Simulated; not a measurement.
## BH₂ClOF₂: molecular dynamics (part 2 of 4)

BH₂ClOF₂; RKS r2SCAN-D4/def2-SVP. It belongs to a series of runs on one base structure; here: dynamics from the highest image of the converged band.

Geometry of the input (Å):
```
B  0.0522  -0.3034  -0.0591
Cl -0.0394  0.1780  2.1025
F  1.1725  0.2338  -0.5087
F  -1.1180  0.0281  -0.5990
O  0.1572  -1.7259  0.3617
H  -0.6642  -2.2008  0.1538
H  0.0891  -1.2394  1.5094
```

## The program's output, continued
```
md step   107: t =    53.50 fs  T =   770.2 K  F+E_penalty+E_count = -20702.25600187 eV  E_kin = 0.497792 eV  conserved = -20701.75820941 eV  (28 SCF iters)
md step   108: t =    54.00 fs  T =   768.5 K  F+E_penalty+E_count = -20702.25488378 eV  E_kin = 0.496681 eV  conserved = -20701.75820237 eV  (30 SCF iters)
md step   109: t =    54.50 fs  T =   767.0 K  F+E_penalty+E_count = -20702.25391509 eV  E_kin = 0.495699 eV  conserved = -20701.75821625 eV  (30 SCF iters)
md step   110: t =    55.00 fs  T =   765.3 K  F+E_penalty+E_count = -20702.25286926 eV  E_kin = 0.494619 eV  conserved = -20701.75825047 eV  (26 SCF iters)
md step   111: t =    55.50 fs  T =   762.7 K  F+E_penalty+E_count = -20702.25120354 eV  E_kin = 0.492910 eV  conserved = -20701.75829357 eV  (29 SCF iters)
md step   112: t =    56.00 fs  T =   758.0 K  F+E_penalty+E_count = -20702.24823648 eV  E_kin = 0.489907 eV  conserved = -20701.75832900 eV  (30 SCF iters)
md step   113: t =    56.50 fs  T =   750.5 K  F+E_penalty+E_count = -20702.24340156 eV  E_kin = 0.485058 eV  conserved = -20701.75834380 eV  (30 SCF iters)
md step   114: t =    57.00 fs  T =   739.8 K  F+E_penalty+E_count = -20702.23644964 eV  E_kin = 0.478116 eV  conserved = -20701.75833382 eV  (30 SCF iters)
md step   115: t =    57.50 fs  T =   726.0 K  F+E_penalty+E_count = -20702.22751578 eV  E_kin = 0.469211 eV  conserved = -20701.75830479 eV  (30 SCF iters)
md step   116: t =    58.00 fs  T =   709.8 K  F+E_penalty+E_count = -20702.21703419 eV  E_kin = 0.458765 eV  conserved = -20701.75826877 eV  (29 SCF iters)
md step   117: t =    58.50 fs  T =   692.1 K  F+E_penalty+E_count = -20702.20555059 eV  E_kin = 0.447311 eV  conserved = -20701.75823920 eV  (31 SCF iters)
md step   118: t =    59.00 fs  T =   673.5 K  F+E_penalty+E_count = -20702.19351335 eV  E_kin = 0.435288 eV  conserved = -20701.75822493 eV  (30 SCF iters)
md step   119: t =    59.50 fs  T =   654.3 K  F+E_penalty+E_count = -20702.18113086 eV  E_kin = 0.422903 eV  conserved = -20701.75822803 eV  (30 SCF iters)
md step   120: t =    60.00 fs  T =   634.5 K  F+E_penalty+E_count = -20702.16834606 eV  E_kin = 0.410104 eV  conserved = -20701.75824176 eV  (30 SCF iters)
md step   121: t =    60.50 fs  T =   613.8 K  F+E_penalty+E_count = -20702.15494086 eV  E_kin = 0.396687 eV  conserved = -20701.75825430 eV  (30 SCF iters)
md step   122: t =    61.00 fs  T =   591.8 K  F+E_penalty+E_count = -20702.14072176 eV  E_kin = 0.382469 eV  conserved = -20701.75825308 eV  (30 SCF iters)
md step   123: t =    61.50 fs  T =   568.6 K  F+E_penalty+E_count = -20702.12570576 eV  E_kin = 0.367473 eV  conserved = -20701.75823309 eV  (30 SCF iters)
md step   124: t =    62.00 fs  T =   544.6 K  F+E_penalty+E_count = -20702.11020459 eV  E_kin = 0.352007 eV  conserved = -20701.75819807 eV  (30 SCF iters)
md step   125: t =    62.50 fs  T =   520.8 K  F+E_penalty+E_count = -20702.09476250 eV  E_kin = 0.336602 eV  conserved = -20701.75816003 eV  (30 SCF iters)
md step   126: t =    63.00 fs  T =   498.0 K  F+E_penalty+E_count = -20702.07996819 eV  E_kin = 0.321835 eV  conserved = -20701.75813352 eV  (30 SCF iters)
md step   127: t =    63.50 fs  T =   476.7 K  F+E_penalty+E_count = -20702.06623466 eV  E_kin = 0.308108 eV  conserved = -20701.75812714 eV  (30 SCF iters)
md step   128: t =    64.00 fs  T =   457.3 K  F+E_penalty+E_count = -20702.05366394 eV  E_kin = 0.295524 eV  conserved = -20701.75813977 eV  (26 SCF iters)
md step   129: t =    64.50 fs  T =   439.3 K  F+E_penalty+E_count = -20702.04206126 eV  E_kin = 0.283900 eV  conserved = -20701.75816168 eV  (30 SCF iters)
md step   130: t =    65.00 fs  T =   422.3 K  F+E_penalty+E_count = -20702.03108536 eV  E_kin = 0.272906 eV  conserved = -20701.75817956 eV  (30 SCF iters)
md step   131: t =    65.50 fs  T =   405.8 K  F+E_penalty+E_count = -20702.02045578 eV  E_kin = 0.262273 eV  conserved = -20701.75818273 eV  (31 SCF iters)
md step   132: t =    66.00 fs  T =   389.8 K  F+E_penalty+E_count = -20702.01011813 eV  E_kin = 0.251950 eV  conserved = -20701.75816799 eV  (30 SCF iters)
md step   133: t =    66.50 fs  T =   374.7 K  F+E_penalty+E_count = -20702.00029380 eV  E_kin = 0.242153 eV  conserved = -20701.75814076 eV  (30 SCF iters)
md step   134: t =    67.00 fs  T =   361.0 K  F+E_penalty+E_count = -20701.99139771 eV  E_kin = 0.233285 eV  conserved = -20701.75811238 eV  (30 SCF iters)
md step   135: t =    67.50 fs  T =   349.3 K  F+E_penalty+E_count = -20701.98386515 eV  E_kin = 0.225771 eV  conserved = -20701.75809460 eV  (30 SCF iters)
md step   136: t =    68.00 fs  T =   340.2 K  F+E_penalty+E_count = -20701.97796699 eV  E_kin = 0.219872 eV  conserved = -20701.75809494 eV  (30 SCF iters)
md step   137: t =    68.50 fs  T =   333.6 K  F+E_penalty+E_count = -20701.97369176 eV  E_kin = 0.215578 eV  conserved = -20701.75811360 eV  (30 SCF iters)
md step   138: t =    69.00 fs  T =   329.0 K  F+E_penalty+E_count = -20701.97074529 eV  E_kin = 0.212603 eV  conserved = -20701.75814274 eV  (30 SCF iters)
md step   139: t =    69.50 fs  T =   325.7 K  F+E_penalty+E_count = -20701.96867168 eV  E_kin = 0.210502 eV  conserved = -20701.75817008 eV  (30 SCF iters)
md step   140: t =    70.00 fs  T =   323.2 K  F+E_penalty+E_count = -20701.96704453 eV  E_kin = 0.208860 eV  conserved = -20701.75818419 eV  (30 SCF iters)
md step   141: t =    70.50 fs  T =   321.0 K  F+E_penalty+E_count = -20701.96564436 eV  E_kin = 0.207464 eV  conserved = -20701.75818003 eV  (30 SCF iters)
md step   142: t =    71.00 fs  T =   319.3 K  F+E_penalty+E_count = -20701.96453603 eV  E_kin = 0.206375 eV  conserved = -20701.75816152 eV  (30 SCF iters)
md step   143: t =    71.50 fs  T =   318.5 K  F+E_penalty+E_count = -20701.96400508 eV  E_kin = 0.205865 eV  conserved = -20701.75814020 eV  (31 SCF iters)
md step   144: t =    72.00 fs  T =   319.1 K  F+E_penalty+E_count = -20701.96437948 eV  E_kin = 0.206250 eV  conserved = -20701.75812911 eV  (30 SCF iters)
md step   145: t =    72.50 fs  T =   321.4 K  F+E_penalty+E_count = -20701.96582811 eV  E_kin = 0.207692 eV  conserved = -20701.75813605 eV  (30 SCF iters)
md step   146: t =    73.00 fs  T =   325.1 K  F+E_penalty+E_count = -20701.96824063 eV  E_kin = 0.210081 eV  conserved = -20701.75815989 eV  (27 SCF iters)
md step   147: t =    73.50 fs  T =   329.7 K  F+E_penalty+E_count = -20701.97124927 eV  E_kin = 0.213059 eV  conserved = -20701.75818985 eV  (30 SCF iters)
md step   148: t =    74.00 fs  T =   334.5 K  F+E_penalty+E_count = -20701.97438731 eV  E_kin = 0.216175 eV  conserved = -20701.75821254 eV  (30 SCF iters)
md step   149: t =    74.50 fs  T =   339.0 K  F+E_penalty+E_count = -20701.97730022 eV  E_kin = 0.219083 eV  conserved = -20701.75821706 eV  (31 SCF iters)
md step   150: t =    75.00 fs  T =   343.0 K  F+E_penalty+E_count = -20701.97991334 eV  E_kin = 0.221712 eV  conserved = -20701.75820096 eV  (30 SCF iters)
md step   151: t =    75.50 fs  T =   347.1 K  F+E_penalty+E_count = -20701.98247354 eV  E_kin = 0.224303 eV  conserved = -20701.75817055 eV  (30 SCF iters)
md step   152: t =    76.00 fs  T =   351.7 K  F+E_penalty+E_count = -20701.98545094 eV  E_kin = 0.227313 eV  conserved = -20701.75813828 eV  (30 SCF iters)
md step   153: t =    76.50 fs  T =   357.8 K  F+E_penalty+E_count = -20701.98934676 eV  E_kin = 0.231230 eV  conserved = -20701.75811666 eV  (31 SCF iters)
md step   154: t =    77.00 fs  T =   365.7 K  F+E_penalty+E_count = -20701.99449589 eV  E_kin = 0.236382 eV  conserved = -20701.75811354 eV  (30 SCF iters)
md step   155: t =    77.50 fs  T =   375.7 K  F+E_penalty+E_count = -20702.00094600 eV  E_kin = 0.242818 eV  conserved = -20701.75812847 eV  (30 SCF iters)
md step   156: t =    78.00 fs  T =   387.3 K  F+E_penalty+E_count = -20702.00846342 eV  E_kin = 0.250310 eV  conserved = -20701.75815348 eV  (28 SCF iters)
md step   157: t =    78.50 fs  T =   399.9 K  F+E_penalty+E_count = -20702.01665853 eV  E_kin = 0.258482 eV  conserved = -20701.75817655 eV  (28 SCF iters)
md step   158: t =    79.00 fs  T =   413.1 K  F+E_penalty+E_count = -20702.02517421 eV  E_kin = 0.266987 eV  conserved = -20701.75818689 eV  (29 SCF iters)
md step   159: t =    79.50 fs  T =   426.5 K  F+E_penalty+E_count = -20702.03385064 eV  E_kin = 0.275669 eV  conserved = -20701.75818121 eV  (28 SCF iters)
md step   160: t =    80.00 fs  T =   440.4 K  F+E_penalty+E_count = -20702.04277977 eV  E_kin = 0.284615 eV  conserved = -20701.75816434 eV  (29 SCF iters)
md step   161: t =    80.50 fs  T =   455.0 K  F+E_penalty+E_count = -20702.05222052 eV  E_kin = 0.294071 eV  conserved = -20701.75814921 eV  (28 SCF iters)
md step   162: t =    81.00 fs  T =   470.8 K  F+E_penalty+E_count = -20702.06240180 eV  E_kin = 0.304252 eV  conserved = -20701.75814965 eV  (29 SCF iters)
md step   163: t =    81.50 fs  T =   487.6 K  F+E_penalty+E_count = -20702.07331134 eV  E_kin = 0.315138 eV  conserved = -20701.75817305 eV  (28 SCF iters)
md step   164: t =    82.00 fs  T =   505.0 K  F+E_penalty+E_count = -20702.08457996 eV  E_kin = 0.326363 eV  conserved = -20701.75821667 eV  (29 SCF iters)
md step   165: t =    82.50 fs  T =   521.8 K  F+E_penalty+E_count = -20702.09552740 eV  E_kin = 0.337260 eV  conserved = -20701.75826757 eV  (26 SCF iters)
md step   166: t =    83.00 fs  T =   537.0 K  F+E_penalty+E_count = -20702.10535997 eV  E_kin = 0.347051 eV  conserved = -20701.75830935 eV  (28 SCF iters)
md step   167: t =    83.50 fs  T =   549.4 K  F+E_penalty+E_count = -20702.11342534 eV  E_kin = 0.355096 eV  conserved = -20701.75832983 eV  (28 SCF iters)
md step   168: t =    84.00 fs  T =   558.7 K  F+E_penalty+E_count = -20702.11940256 eV  E_kin = 0.361076 eV  conserved = -20701.75832678 eV  (30 SCF iters)
md step   169: t =    84.50 fs  T =   564.8 K  F+E_penalty+E_count = -20702.12333915 eV  E_kin = 0.365031 eV  conserved = -20701.75830787 eV  (29 SCF iters)
md step   170: t =    85.00 fs  T =   568.2 K  F+E_penalty+E_count = -20702.12553107 eV  E_kin = 0.367244 eV  conserved = -20701.75828682 eV  (30 SCF iters)
md step   171: t =    85.50 fs  T =   569.5 K  F+E_penalty+E_count = -20702.12631291 eV  E_kin = 0.368037 eV  conserved = -20701.75827561 eV  (30 SCF iters)
md step   172: t =    86.00 fs  T =   568.8 K  F+E_penalty+E_count = -20702.12586542 eV  E_kin = 0.367585 eV  conserved = -20701.75828052 eV  (30 SCF iters)
md step   173: t =    86.50 fs  T =   566.0 K  F+E_penalty+E_count = -20702.12412183 eV  E_kin = 0.365824 eV  conserved = -20701.75829817 eV  (29 SCF iters)
md step   174: t =    87.00 fs  T =   560.9 K  F+E_penalty+E_count = -20702.12081692 eV  E_kin = 0.362499 eV  conserved = -20701.75831802 eV  (29 SCF iters)
md step   175: t =    87.50 fs  T =   552.9 K  F+E_penalty+E_count = -20702.11565264 eV  E_kin = 0.357326 eV  conserved = -20701.75832670 eV  (29 SCF iters)
md step   176: t =    88.00 fs  T =   541.8 K  F+E_penalty+E_count = -20702.10850759 eV  E_kin = 0.350194 eV  conserved = -20701.75831386 eV  (29 SCF iters)
md step   177: t =    88.50 fs  T =   528.1 K  F+E_penalty+E_count = -20702.09959443 eV  E_kin = 0.341316 eV  conserved = -20701.75827809 eV  (29 SCF iters)
md step   178: t =    89.00 fs  T =   512.5 K  F+E_penalty+E_count = -20702.08948166 eV  E_kin = 0.331253 eV  conserved = -20701.75822816 eV  (28 SCF iters)
md step   179: t =    89.50 fs  T =   496.3 K  F+E_penalty+E_count = -20702.07895605 eV  E_kin = 0.320776 eV  conserved = -20701.75818007 eV  (28 SCF iters)
md step   180: t =    90.00 fs  T =   480.6 K  F+E_penalty+E_count = -20702.06877531 eV  E_kin = 0.310626 eV  conserved = -20701.75814943 eV  (28 SCF iters)
md step   181: t =    90.50 fs  T =   466.2 K  F+E_penalty+E_count = -20702.05942643 eV  E_kin = 0.301282 eV  conserved = -20701.75814430 eV  (28 SCF iters)
md step   182: t =    91.00 fs  T =   453.1 K  F+E_penalty+E_count = -20702.05100955 eV  E_kin = 0.292850 eV  conserved = -20701.75815952 eV  (28 SCF iters)
md step   183: t =    91.50 fs  T =   441.2 K  F+E_penalty+E_count = -20702.04331507 eV  E_kin = 0.285135 eV  conserved = -20701.75818007 eV  (28 SCF iters)
md step   184: t =    92.00 fs  T =   429.9 K  F+E_penalty+E_count = -20702.03605075 eV  E_kin = 0.277861 eV  conserved = -20701.75818960 eV  (27 SCF iters)
md step   185: t =    92.50 fs  T =   419.2 K  F+E_penalty+E_count = -20702.02909270 eV  E_kin = 0.270914 eV  conserved = -20701.75817909 eV  (28 SCF iters)
md step   186: t =    93.00 fs  T =   409.2 K  F+E_penalty+E_count = -20702.02262409 eV  E_kin = 0.264473 eV  conserved = -20701.75815154 eV  (29 SCF iters)
md step   187: t =    93.50 fs  T =   400.7 K  F+E_penalty+E_count = -20702.01709184 eV  E_kin = 0.258973 eV  conserved = -20701.75811879 eV  (29 SCF iters)
md step   188: t =    94.00 fs  T =   394.4 K  F+E_penalty+E_count = -20702.01301583 eV  E_kin = 0.254919 eV  conserved = -20701.75809661 eV  (29 SCF iters)
md step   189: t =    94.50 fs  T =   390.9 K  F+E_penalty+E_count = -20702.01074543 eV  E_kin = 0.252649 eV  conserved = -20701.75809638 eV  (29 SCF iters)
md step   190: t =    95.00 fs  T =   390.2 K  F+E_penalty+E_count = -20702.01027910 eV  E_kin = 0.252158 eV  conserved = -20701.75812111 eV  (30 SCF iters)
md step   191: t =    95.50 fs  T =   391.5 K  F+E_penalty+E_count = -20702.01121958 eV  E_kin = 0.253056 eV  conserved = -20701.75816363 eV  (30 SCF iters)
md step   192: t =    96.00 fs  T =   394.0 K  F+E_penalty+E_count = -20702.01288338 eV  E_kin = 0.254673 eV  conserved = -20701.75821025 eV  (29 SCF iters)
md step   193: t =    96.50 fs  T =   396.5 K  F+E_penalty+E_count = -20702.01451862 eV  E_kin = 0.256273 eV  conserved = -20701.75824568 eV  (29 SCF iters)
md step   194: t =    97.00 fs  T =   398.1 K  F+E_penalty+E_count = -20702.01554651 eV  E_kin = 0.257287 eV  conserved = -20701.75825953 eV  (29 SCF iters)
md step   195: t =    97.50 fs  T =   398.4 K  F+E_penalty+E_count = -20702.01572634 eV  E_kin = 0.257475 eV  conserved = -20701.75825127 eV  (29 SCF iters)
md step   196: t =    98.00 fs  T =   397.6 K  F+E_penalty+E_count = -20702.01516859 eV  E_kin = 0.256938 eV  conserved = -20701.75823056 eV  (29 SCF iters)
md step   197: t =    98.50 fs  T =   396.1 K  F+E_penalty+E_count = -20702.01418618 eV  E_kin = 0.255973 eV  conserved = -20701.75821336 eV  (29 SCF iters)
md step   198: t =    99.00 fs  T =   394.3 K  F+E_penalty+E_count = -20702.01305077 eV  E_kin = 0.254837 eV  conserved = -20701.75821327 eV  (28 SCF iters)
md step   199: t =    99.50 fs  T =   392.3 K  F+E_penalty+E_count = -20702.01178421 eV  E_kin = 0.253551 eV  conserved = -20701.75823346 eV  (28 SCF iters)
these checks for a lower state are left out or cut short: starts, cluster_reference, orbital_swaps, neighbouring_geometries, increment
904 factors; their error is unknown
mean field -20701.98108137 eV, -760.7837724337 hartree, gradient 9.0e-6 eV, S^2 0.000000; 0 other end points of the search recorded, 0 dependent functions left out
the calculation of the forces begins
reference -20701.98108904 eV, -760.7837727156 hartree; 25, 25 occupied and 59, 59 virtual orbitals, 904 factors
904 factors; their error is unknown
mean field evaluation 1600: about -20701.9811 eV, gradient 1.4e-3 eV
mean field -20701.98108137 eV, -760.7837724337 hartree, gradient 8.9e-6 eV, S^2 0.000000; 1 other end points of the search recorded, 0 dependent functions left out
the calculation of the forces begins
reference -20701.98108904 eV, -760.7837727156 hartree; 25, 25 occupied and 59, 59 virtual orbitals, 904 factors
md step   200: t =   100.00 fs  T =   389.7 K  F+E_penalty+E_count = -20702.01010866 eV  E_kin = 0.251845 eV  conserved = -20701.75826389 eV  (28 SCF iters)
```

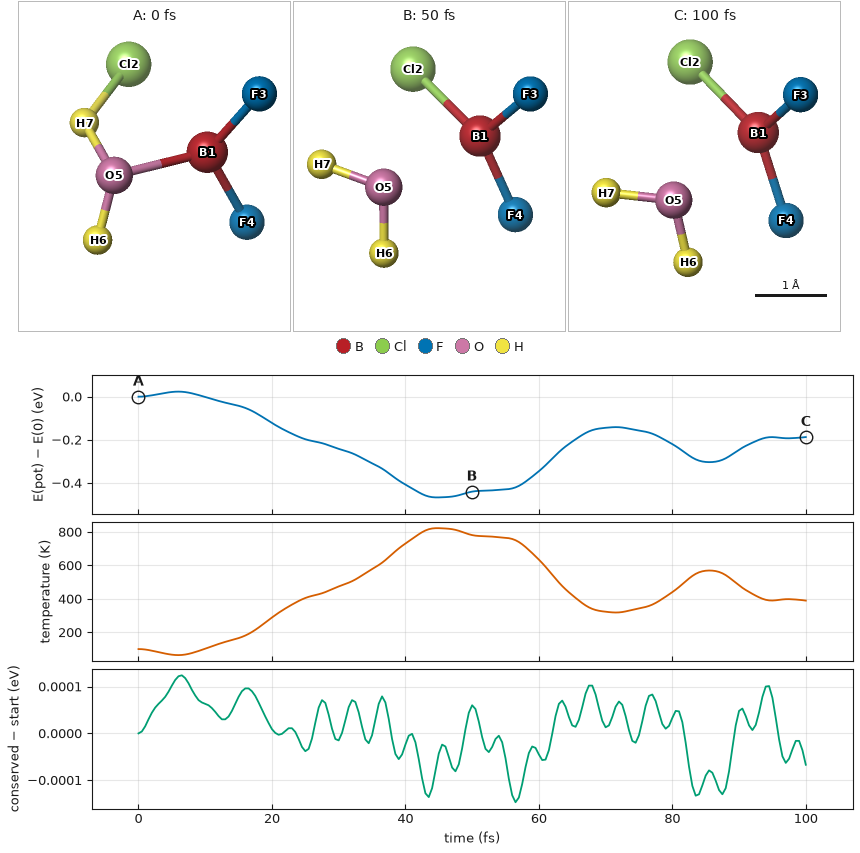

Figure 1. Frames of the molecular dynamics (ball-and-stick, seen at a tilt) above the curves, on which the letters mark them. The trajectory kept here has 201 frames over 100 fs. The temperature starts at 100 K, ranges from 64 to 822 K and averages 496 K over the second half. The potential energy ends 0.187 eV below its first value. The conserved quantity stays within 0.00027 eV. After an unweighted best fit of the last frame on the first, the root-mean-square displacement is 0.57 Å, and H7 has moved furthest (1.04 Å).

```
Total energy: -20702.01011633 eV, -760.7848394488 hartree
Atom 0 at     0.021608     0.004013     0.296358 Å, force    -0.584137    -1.266010    -0.369933 eV/Å
Atom 1 at    -0.039431     0.409792     2.034968 Å, force    -0.177484    -0.131138    -0.468139 eV/Å
Atom 2 at     1.133309     0.112433    -0.366795 Å, force     1.255108     1.143445    -0.289676 eV/Å
Atom 3 at    -1.087146    -0.133638    -0.458776 Å, force    -0.521642     1.069275     0.505421 eV/Å
Atom 4 at     0.181922    -2.028489     0.017855 Å, force     0.550628    -0.452464     0.756910 eV/Å
Atom 5 at    -0.668614    -2.127518    -0.414774 Å, force    -0.393216    -0.272986    -0.083604 eV/Å
Atom 6 at     0.188652    -2.623154     0.780645 Å, force    -0.129256    -0.090122    -0.050979 eV/Å
Dipole moment:    -0.224937    -0.605980     0.099779 e Å
```

## Trajectory as extended XYZ (Å, eV, eV/Å), 60 of the 201 frames kept, from step=0 to step=200
```
7
Properties=species:S:1:pos:R:3:forces:R:3 step=0 time_fs=0.0 energy=-20701.82283 temperature=100.0
B     0.0522   -0.3034   -0.0591   -0.0044   0.0214  -0.0191
Cl   -0.0394    0.1780    2.1025   -0.0076   0.0188   0.0187
F     1.1725    0.2338   -0.5087    0.0043  -0.0200   0.0088
F    -1.1180    0.0281   -0.5990   -0.0007  -0.0128   0.0011
O     0.1572   -1.7259    0.3617   -0.0013   0.0241  -0.0089
H    -0.6642   -2.2008    0.1538   -0.0020  -0.0013   0.0085
H     0.0891   -1.2394    1.5094    0.0117  -0.0302  -0.0091
7
Properties=species:S:1:pos:R:3:forces:R:3 step=3 time_fs=1.5 energy=-20701.81913 temperature=94.3
B     0.0570   -0.3003   -0.0556   -0.5612   0.0193  -0.0621
Cl   -0.0393    0.1770    2.1049   -0.0209   0.0454  -0.0205
F     1.1680    0.2297   -0.5110    0.3392   0.1403  -0.0869
F    -1.1182    0.0295   -0.6039    0.1985  -0.0775   0.1350
O     0.1594   -1.7219    0.3625    0.1720   0.0050   0.1377
H    -0.6536   -2.2056    0.1619   -0.1911  -0.0744  -0.0850
H     0.0790   -1.2449    1.5024    0.0636  -0.0581  -0.0182
7
Properties=species:S:1:pos:R:3:forces:R:3 step=7 time_fs=3.5 energy=-20701.80812 temperature=77.3
B     0.0614   -0.2961   -0.0512   -1.1482   0.0337  -0.0828
Cl   -0.0392    0.1757    2.1081   -0.0370   0.0787  -0.0783
F     1.1626    0.2245   -0.5144    0.7231   0.3257  -0.2023
F    -1.1180    0.0313   -0.6101    0.3825  -0.1429   0.2762
O     0.1626   -1.7166    0.3639    0.0875  -0.2043   0.2486
H    -0.6454   -2.2141    0.1698   -0.1348   0.0019  -0.1265
H     0.0679   -1.2542    1.4922    0.1269  -0.0929  -0.0349
```

Time and hardware: the r2SCAN-D4/def2-SVP dynamics run behind this (7 atoms in its input) took 6.9 min (wall time) on 2 threads of Intel Xeon Platinum 8259CL (Skylake/Cascade Lake), with a peak memory of 0.17 GiB. Command: `dft run input.yaml --threads 2 --pin off --max-ram 3072MiB --backend cpu --events-out ev --progress --plain --runs-dir out`. The host was shared, so the time is rough. The program was a development build.
